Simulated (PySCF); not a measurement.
# M06-2X/cc-pVDZ run of C3H2N2 (malononitrile)

Aim: the energy change on altering one bond length of C3H2N2 (malononitrile) at M06-2X/cc-pVDZ, from 2 runs. Input form: a Python script.

The calculation is run with PySCF 2.14.0.

1 further run of the same task is left out (set aside as unsound or not needed).

## Step 1: The structure to begin with

The species is C3H2N2 (7 atoms), meant as a singlet with charge 0. As SMILES, `N#CCC#N`. The coordinates come from a GFN2-xTB relaxation.

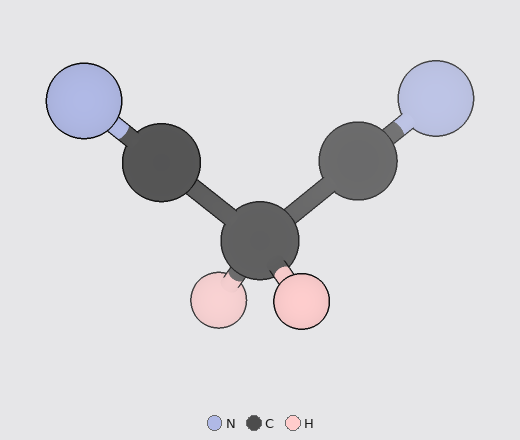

Viewed from a chosen angle; nitrogen light blue, carbon dark grey, hydrogen pink.

## Step 2: A single-point energy at M06-2X/cc-pVDZ

The input, calc.py:

```python
from pyscf import gto, dft

system = gto.M(
    atom='''
N     -0.543100    -2.201470     0.601780
C     -0.382360    -1.080850     0.460540
C     -0.174340     0.341150     0.289800
C      0.632360     0.585650    -0.886820
N      1.271200     0.775510    -1.812860
H      0.339450     0.740330     1.171430
H     -1.143210     0.839670     0.176120
''',
    spin=0,
    verbose=3,
    basis='cc-pvdz',
    max_memory=1860,
    charge=0,
)

myscf = dft.RKS(system, xc='m06-2x')
myscf.grids.level = 5
myscf.conv_tol = 1e-10
myscf.kernel()
if not myscf.converged:
    myscf = myscf.newton().run(myscf.mo_coeff, myscf.mo_occ)

e_tot = myscf.e_tot
print(f'total energy: {e_tot:.8f} hartree')
```

Command:

```bash
$ OMP_NUM_THREADS=1 python calc.py
```

What it wrote:

```text
converged SCF energy = -224.91372051808
total energy: -224.91372052 hartree
```

Run time: 30 s. Hardware: 1 thread of Arm Neoverse V2, shared host; peak memory 0.44 GiB.

## Step 3: The distorted shape, same level

The input, mol.xyz:

```xyz
7

N     -0.946446    -2.323719     1.190085
C     -0.785706    -1.203099     1.048845
C     -0.577686     0.218901     0.878105
C      0.632360     0.585650    -0.886820
N      1.271200     0.775510    -1.812860
H     -0.063896     0.618081     1.759735
H     -1.546556     0.717421     0.764425
```

The input, run.py:

```python
from pyscf import gto, dft

molecule = gto.M(
    atom='mol.xyz',
    basis='cc-pvdz',
    verbose=3,
    max_memory=1860,
)

myscf = dft.RKS(molecule, xc='m06-2x')
myscf.grids.level = 5
myscf.conv_tol = 1e-10
myscf.kernel()
if not myscf.converged:
    myscf = myscf.newton().run(myscf.mo_coeff, myscf.mo_occ)

etot = myscf.e_tot
print('E = %.10f Eh' % etot)
```

Command:

```bash
$ OMP_NUM_THREADS=1 python run.py
```

What it wrote:

```text
converged SCF energy = -224.807717698431
E = -224.8077176984 Eh
```

It took 35 s on 1 thread of Arm Neoverse V2, shared host; peak memory 0.44 GiB.

## Step 4: Results

At M06-2X/cc-pVDZ:

```
                                                         quantity          value
                                        first shape: total energy  -224.91372 Eh
                                       first shape: dipole moment         3.79 D
                                         first shape: HOMO energy      -11.26 eV
                                         first shape: LUMO energy        0.96 eV
                                       first shape: HOMO–LUMO gap       12.23 eV
                                    distorted shape: total energy  -224.80772 Eh
                                   distorted shape: dipole moment         4.44 D
                                     distorted shape: HOMO energy      -11.22 eV
                                     distorted shape: LUMO energy       -2.94 eV
                                   distorted shape: HOMO–LUMO gap        8.28 eV
energy change with the C3–C4 bond stretched from 1.447 to 2.171 Å       2.884 eV
```

With the C3–C4 bond stretched from 1.447 to 2.171 Å the energy rises by 2.88 eV (67 kcal/mol). The first shape isn't relaxed at this level, so the change isn't measured from a minimum. Mulliken charges (first shape) run from -0.10 on C4 to +0.14 on H6.
